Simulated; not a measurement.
**C3Ge: single-point calculation**

- system: C3Ge, multiplicity 2
- method: UKS wPBEh/STO-3G

The geometry comes from this level: PBE-D4/def2-TZVP.

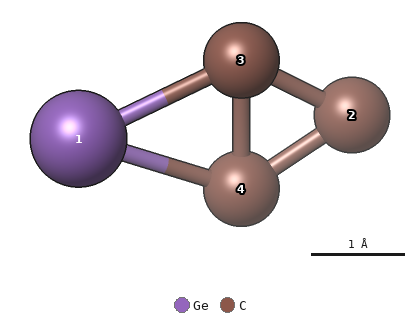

The structure as given in the input (ball-and-stick view, seen at a tilt; atoms are numbered from 1 in the order of the input). Sticks mark near contacts. Bond lengths as drawn: C–C 1.44 to 1.49 Å and C–Ge 1.96 Å.

Input:
```yaml
crystal:
  periodic: [false, false, false]
  atoms:
    - {symbol: Ge, position_ang: [-1.188980, 1.133083, -0.296056]}
    - {symbol: C, position_ang: [0.983077, -0.933269, 0.240371]}
    - {symbol: C, position_ang: [-0.267243, -0.596663, -0.386799]}
    - {symbol: C, position_ang: [0.473146, 0.396850, 0.442484]}
basis:
  gaussian: {orbitals: STO-3G, final_grid: {core_spheres: 5, valence_spheres: 4, degree: 11}, point_charges: [{charge: 1.00, position_ang: [4.177, 0.373, -0.439]}]}
magnetization: {spin_polarized: true, initial_magnetization: 1}
hamiltonian: {xc: {name: wPBEh}}
accuracy: high
scf: {omitted_lower_state_checks: [starts]}
output: {forces: true}
```

Run as:
```bash
dft run in.yaml --threads 4 --pin off --events-out ev --progress --plain --max-ram 3916MiB
```

The program's output:
```
Error: a molecule whose nuclei and cores have a total charge of 50 cannot have a net charge of 0 together with 1 unpaired electrons
```

Outcome:

| quantity | value |
| --- | --- |
| outcome | refused by the program |
| hardware | 4 threads of Arm Neoverse V1, 23 GiB of memory available, shared host |

Diagnosis:

This input holds a deliberate fault: the charge and multiplicity don't fit the number of electrons. The program refused the input: “a molecule whose nuclei and cores have a total charge of 50 cannot have a net charge of 0 together with 1 unpaired electrons”

Run time: the run behind this (4 atoms in its input) lasted 0.05 s of wall time on 4 threads of Arm Neoverse V1. The machine was shared with other jobs. The program was a development build.
